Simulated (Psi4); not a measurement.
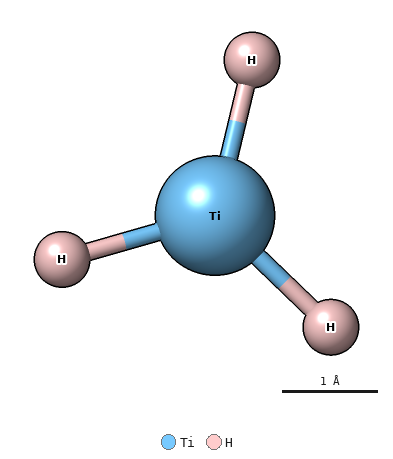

*The input geometry (ball-and-stick view, seen on its broad side). Sticks mark near contacts.*

Bond lengths as drawn: H–Ti 1.70 Å.

Run report: TiH₃, single-point calculation

System: TiH₃, multiplicity 2.
Method: CISD/DZVP, ROHF (Psi4 1.11).

The geometry comes from this level: GFN2-xTB.

The input (h3ti.inp)
```
memory 1.6 GB

molecule {
  0 2
  Ti
  H 1 1.695011
  H 1 1.695103 2 119.99875
  H 1 1.695065 2 119.97847 3 179.97792
  units angstrom
}

set {
  basis DZVP
  reference rohf
  scf_type ri
}

e_tot, wfn = energy('cisd', return_wfn=True)
```

Hardware: 1 thread of Intel Xeon @ 2.90GHz (Ice Lake), 192 GiB of memory available, shared host.

Command:
```bash
psi4 h3ti.inp h3ti.out -n 1
```

Log
```
Psi4 1.11 release

RuntimeError:
Fatal Error: RI is not a valid choice

Printing out the relevant lines from the Psithon --> Python processed input file:
      units angstrom
    """)
    core.IO.set_default_namespace("")
    core.set_global_option("BASIS", "DZVP")
    core.set_global_option("REFERENCE", "rohf")
--> core.set_global_option("SCF_TYPE", "ri")
    e_tot, wfn = energy('cisd', return_wfn=True)

!----------------------------------------------------------------------------------!
!                                                                                  !
! Fatal Error: RI is not a valid choice                                            !
!                                                                                  !
!----------------------------------------------------------------------------------!

    Psi4 run time: 0:00:00.09
```

What the run reported

| quantity | value |
| --- | --- |
| outcome | refused by the program |

Some settings of this run were drawn to be unusual or wrong (scf_type set to ri (from pk)). The program refused the input: “Fatal Error: RI is not a valid choice”

Run time: the Psi4 run behind this (4 atoms in its input) lasted 2 s of wall time on one thread of Intel Xeon Platinum 8375C (Ice Lake). The machine was shared with other jobs.
